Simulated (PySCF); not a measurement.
**C$_{5}$H$_{13}$FSi (SMILES C[C@H](F)CCC[SiH3]): density, localisation and related maps**

```yaml
atoms:
  - { symbol: C, position_ang: [-3.1718, -0.4253, 1.0344] }
  - { symbol: C, position_ang: [-1.8555, 0.3366, 1.0035] }
  - { symbol: F, position_ang: [-2.0628, 1.5378, 0.3412] }
  - { symbol: C, position_ang: [-0.7410, -0.4281, 0.2961] }
  - { symbol: C, position_ang: [0.5906, 0.3224, 0.3298] }
  - { symbol: C, position_ang: [1.6967, -0.4478, -0.3839] }
  - { symbol: Si, position_ang: [3.3589, 0.4758, -0.3797] }
  - { symbol: H, position_ang: [-3.4784, -0.6822, 0.0232] }
  - { symbol: H, position_ang: [-3.0588, -1.3361, 1.6148] }
  - { symbol: H, position_ang: [-3.9464, 0.1898, 1.4857] }
  - { symbol: H, position_ang: [-1.5451, 0.6166, 2.0194] }
  - { symbol: H, position_ang: [-1.0383, -0.5950, -0.7417] }
  - { symbol: H, position_ang: [-0.6305, -1.4008, 0.7797] }
  - { symbol: H, position_ang: [0.8778, 0.4958, 1.3703] }
  - { symbol: H, position_ang: [0.4566, 1.2978, -0.1420] }
  - { symbol: H, position_ang: [1.3874, -0.6434, -1.4129] }
  - { symbol: H, position_ang: [1.8123, -1.4246, 0.0917] }
  - { symbol: H, position_ang: [3.2071, 1.7577, -1.0691] }
  - { symbol: H, position_ang: [3.7776, 0.7090, 1.0044] }
  - { symbol: H, position_ang: [4.3584, -0.3452, -1.0652] }
```

Geometry: GFN2-xTB.

Computed with PBE0/pcSseg-1, SCF density, gas phase, non-relativistic (PySCF).

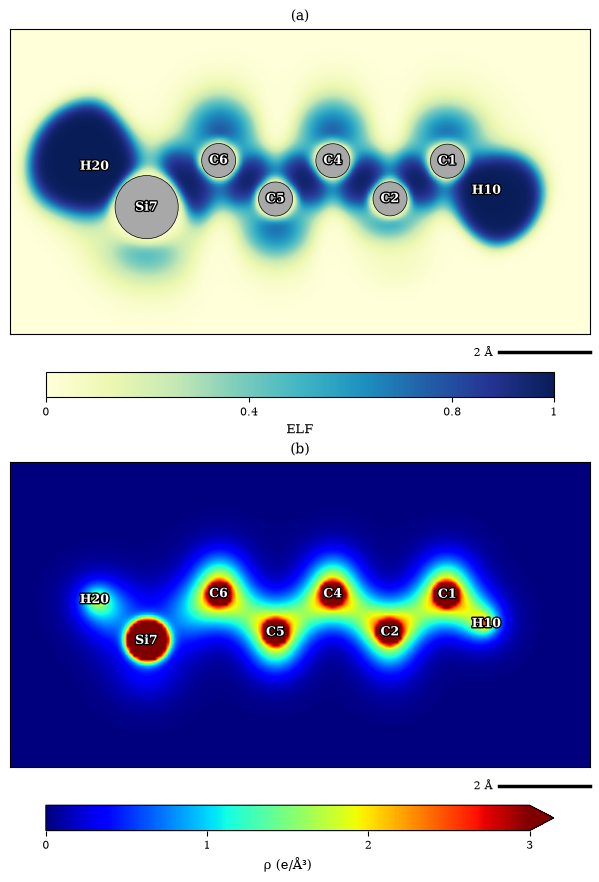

Figure 1. (a) electron localisation function; (b) electron density on the plane of atoms C2, C1 and H10. Grey discs cover the atomic cores in the ELF map.

Q: What does the map show?

A: The section cuts through C, Si and H sites.
C–C (1.52 Å): ρ is about 1.7 e/Å³ halfway; the ELF peaks at about 0.95 between the atoms; a covalent bond.
C–Si (1.90 Å): the density is about 0.92 e/Å³ at the midpoint; the ELF peaks at about 0.95 between the atoms (localised, covalent bonding).
C–H (1.09 Å): ρ at the midpoint is about 2 e/Å³; the ELF climbs to about 1 towards the hydrogen, as it does in any bond to H (an ordinary covalent bond to hydrogen).
Si–H (1.46 Å): the density is about 0.8 e/Å³ at the midpoint; the ELF climbs to about 1 towards the hydrogen.

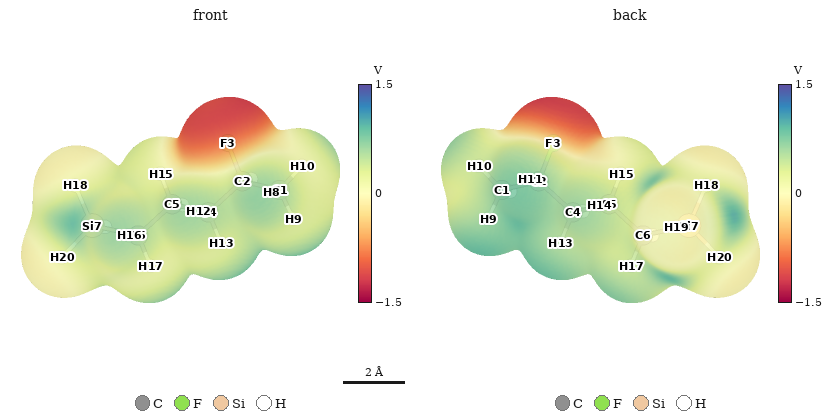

Figure 2. The molecular electrostatic potential painted on the density surface at 0.002 e/bohr³, seen from the front and from behind; red is negative and blue positive.

Q: Where is the surface potential most negative and most positive?

A: The most negative region (about −1.2 V) lies over F3, the most positive (about +0.9 V) over C2, Si7 and H9.

Cost: the PBE0/pcSseg-1 NMR shielding run behind this (20 atoms in its input) took 63 s of wall time on one thread of Arm Neoverse N1, with a peak memory of 0.84 GiB. The host was shared with other jobs.
